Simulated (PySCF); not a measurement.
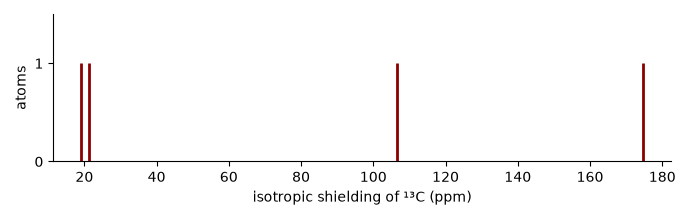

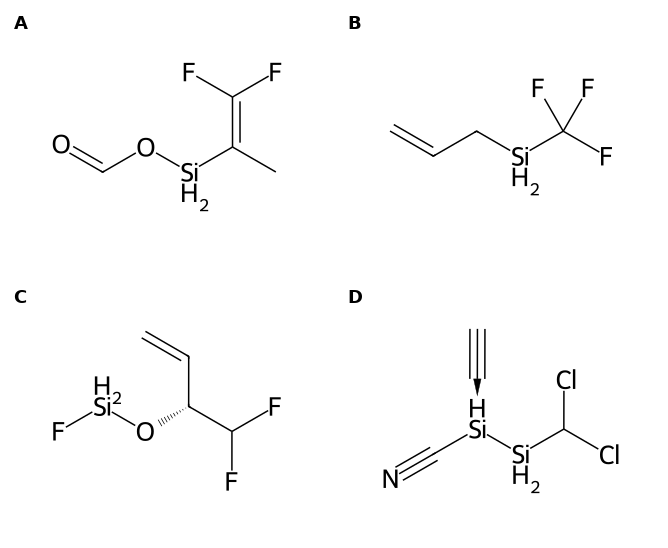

The sticks are computed shieldings of one of the molecules, for one fixed geometry (GFN2-xTB) with near-equal lines merged to their mean. Low shielding means a high chemical shift. Method: GIAO PBE0/pcSseg-1 NMR shielding, non-relativistic, gas phase (PySCF 2.14.0).

> Match the spectrum to a structure.

A, `CC([SiH2]OC=O)=C(F)F`. Its 4 C atoms give lines at 19.1, 21.2, 106.6, 174.6 ppm.

The geometry is semi-empirical. Around Si such bond lengths and angles can be off by a tenth of an ångström or more and by several degrees, and values that hang on the shape move with them.

Cost: 4 timed runs behind this (PBE0/pcSseg-1 NMR shielding; inputs of 14 to 16 atoms) needed 17 s to 1.8 min of wall time each, on one thread of various AMD EPYC and Intel Xeon processors. The hosts were shared with other jobs.
